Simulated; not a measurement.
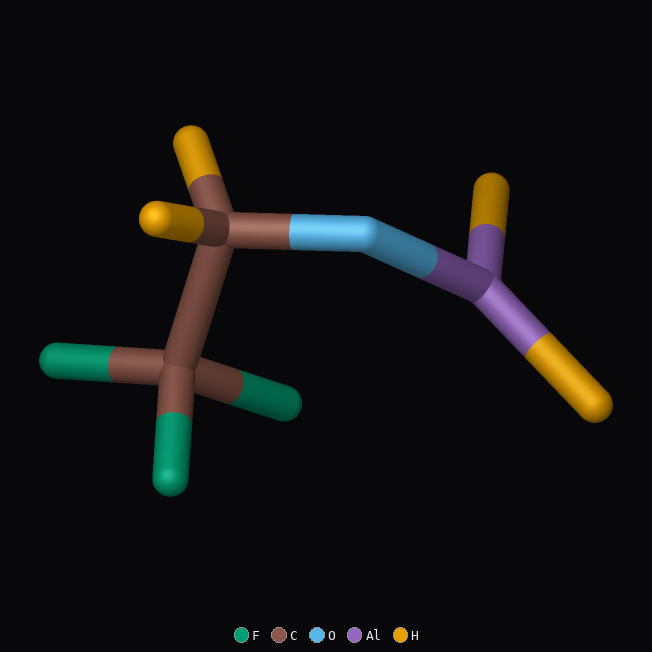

Rendered structure (stick style).

The geometry was computed by an optimisation with PBE0-D4/def2-TZVP.

Identify the structure.

The molecule is C₂H₄AlF₃O. Its SMILES string is `FC(F)(F)C[O][AlH2]`. Among its groups: C–F bond. This geometry has C1 symmetry. Coordination: 2 C tetrahedral; 1 O bent; 1 Al trigonal planar.

More results for the same structure follow; atom numbers are the same in all pictures, views and colours differ.

## Shape

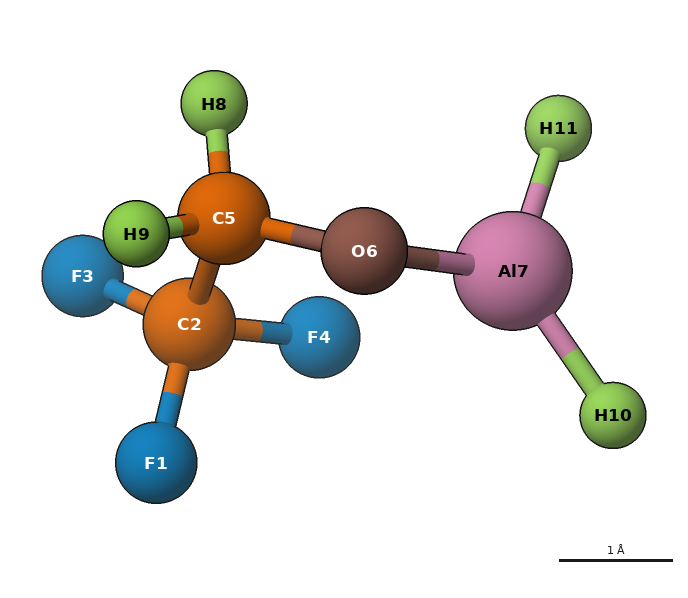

The atoms are numbered.

Which atoms are bonded, and how long are the bonds?

| bond | length (Å) |
| --- | --- |
| F1–C2 | 1.323 |
| C2–F3 | 1.322 |
| C2–F4 | 1.397 |
| C2–C5 | 1.518 |
| C5–O6 | 1.378 |
| C5–H8 | 1.100 |
| C5–H9 | 1.096 |
| O6–Al7 | 1.736 |
| Al7–H10 | 1.576 |
| Al7–H11 | 1.582 |

## Thermal motion

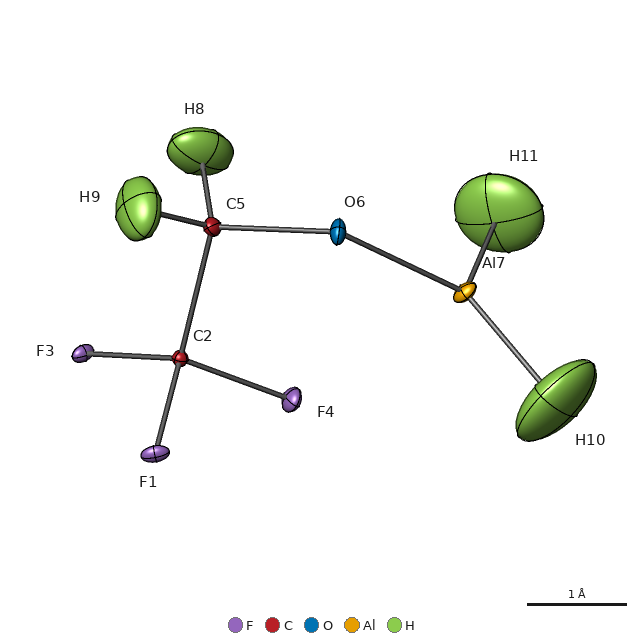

Displacement ellipsoids at the 50 % level, enlarged 1.5 times, from the internal vibrations of the free molecule (harmonic, no overall translation or rotation; no half-axis is drawn under 0.075 Å). Vibrations computed with RKS PBE0-D4/def2-TZVP. Temperature: 0 K (zero-point motion alone).

List U_eq and the three principal root-mean-square amplitudes for each kind of atom.

```csv
atom,U_eq (Å²),rms amplitudes (Å)
F1,0.0021,"0.030, 0.040, 0.063"
C2,0.0013,"0.035, 0.036, 0.038"
F3,0.0018,"0.032, 0.038, 0.054"
F4,0.0028,"0.036, 0.056, 0.062"
C5,0.0020,"0.038, 0.042, 0.052"
O6,0.0024,"0.034, 0.045, 0.063"
Al7,0.0020,"0.025, 0.045, 0.059"
H8,0.0161,"0.084, 0.122, 0.163"
H9,0.0153,"0.084, 0.120, 0.157"
H10,0.0322,"0.098, 0.186, 0.229"
H11,0.0293,"0.100, 0.189, 0.205"
```

## Charges

The questions are on Mulliken charges. Properties computed with RKS B3LYP-D4/def2-TZVPP.

Which atom carries the highest charge (most positive or least negative)?

C2, Al7 (0.52 e).

And the lowest?

O6 (−0.40 e).

List the Mulliken charges.

```tsv
atom	value (e)
F1	−0.16
C2	0.52
F3	−0.15
F4	−0.19
C5	0.01
O6	−0.40
Al7	0.52
H8	0.08
H9	0.09
H10	−0.15
H11	−0.17
```

## Vibrations

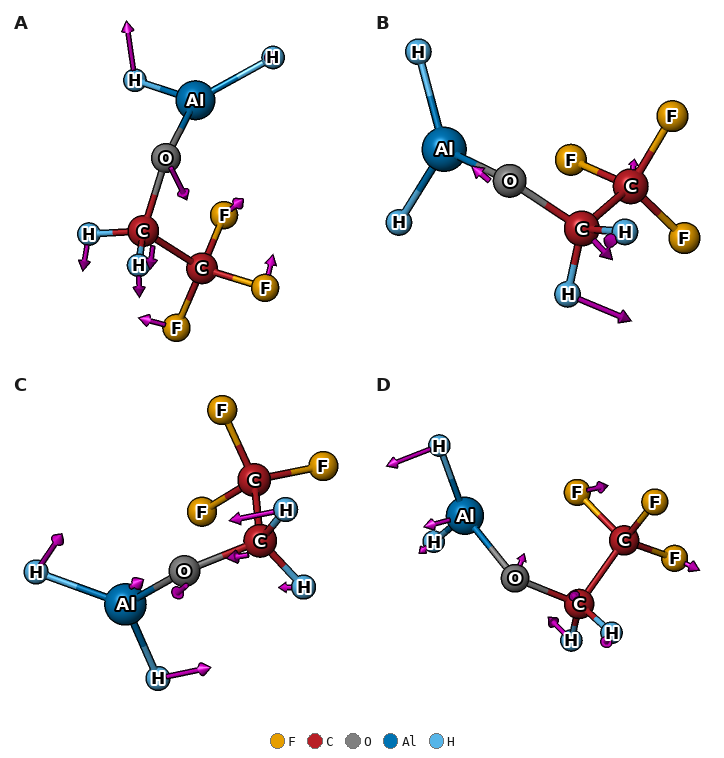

4 normal modes of one molecule or complex, as arrows. Harmonic vibrations computed with RKS PBE0-D4/def2-TZVP at a stationary point of the same level.

Match the panels to the wavenumbers 98 cm⁻¹, 440 cm⁻¹, 703 cm⁻¹, 1197 cm⁻¹.

A: 440 cm⁻¹, angle bending
B: 1197 cm⁻¹
C: 703 cm⁻¹
D: 98 cm⁻¹, a torsion or out-of-plane motion in which bond lengths and bond angles hardly change

Mulliken values depend strongly on the basis set and can even reverse the polarity of a bond.

Wall times with 11 atoms in the input: B3LYP-D4/def2-TZVPP single point, 7 s; PBE0-D4/def2-TZVP relaxation, 61 s; PBE0-D4/def2-TZVP vibrational analysis, 4.2 min. They ran on 4 threads of Arm Neoverse V1. Launch command: `dft run in.yaml --threads 4 --pin off --events-out ev --progress --plain --max-ram 11315MiB`. The times give a sense of scale, and aren't a controlled comparison. The hosts were shared, and the program was a development build.
